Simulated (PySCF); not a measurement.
**Run report: C5H7FO, spin–spin coupling calculation**

The run: spin–spin coupling calculation of C5H7FO, SMILES C=C[C@@H]1CO[C@@H]1F. Method and program: r2SCAN/6-31G* indirect spin-spin coupling, non-relativistic, gas phase (PySCF 2.14.0).

The run did not end well. The geometry comes from this level: GFN2-xTB.

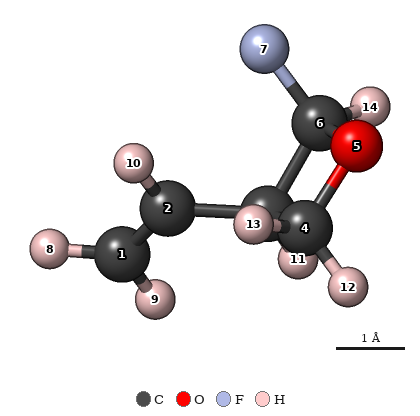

Fig. 1: The input geometry (ball-and-stick view, seen at a tilt; atoms are numbered from 1 in the order of the input). Bond lengths as drawn: C–C 1.32 to 1.54 Å, C–F 1.37 Å, C–H 1.08 to 1.10 Å and C–O 1.39 to 1.44 Å.

## Input
```
{"job": {"kind": "j", "xc": "r2SCAN", "basis": "6-31G*", "scf": {"max_cycle": 1}}, "charge": 0, "multiplicity": 1}
C      1.977198    -0.816263     0.845828
C      1.147102    -0.026978     0.189598
C     -0.318285    -0.265889     0.093598
C     -0.958141    -0.175286    -1.307651
O     -1.854737     0.852355    -0.860165
C     -1.244883     0.931728     0.390502
F     -0.578891     2.118106     0.550065
H      3.032345    -0.611491     0.892717
H      1.636623    -1.699460     1.361496
H      1.505087     0.859585    -0.314804
H     -0.611890    -1.158639     0.645662
H     -1.499525    -1.057877    -1.650479
H     -0.288841     0.186500    -2.091904
H     -1.943839     0.863136     1.233370
```

The first line tells a small driver script what to run in PySCF; the rest is the geometry in Å.

Run on 1 CPU thread, shared host.

Launch command:
```bash
OMP_NUM_THREADS=1 python <driver script> task.json out
```

## Log
```
final grid: 116456 points
cycle   1  E = -369.4154896861  dE =  8.714e-01  |g| = 7.913e-01  |ddm| = 3.514e+00
SCF not converged, last energy = -369.4154896861
```

## Outcome

| quantity | value |
| --- | --- |
| outcome | not converged |
| total energy | −369.415490 hartree |
| HOMO | −8.59 eV |
| LUMO | −2.50 eV |
| dipole moment | 3.71 D |
| wall time | 7.2 s |
| peak memory | 0.49 GiB |

## Diagnosis

Some settings of this run were drawn to be unusual or wrong. The run did not converge. At least one of its steps failed, so the values that rest on that step are not results.

Hardware used: one thread of Intel Xeon at 2.5 GHz. The machine was shared with other jobs.
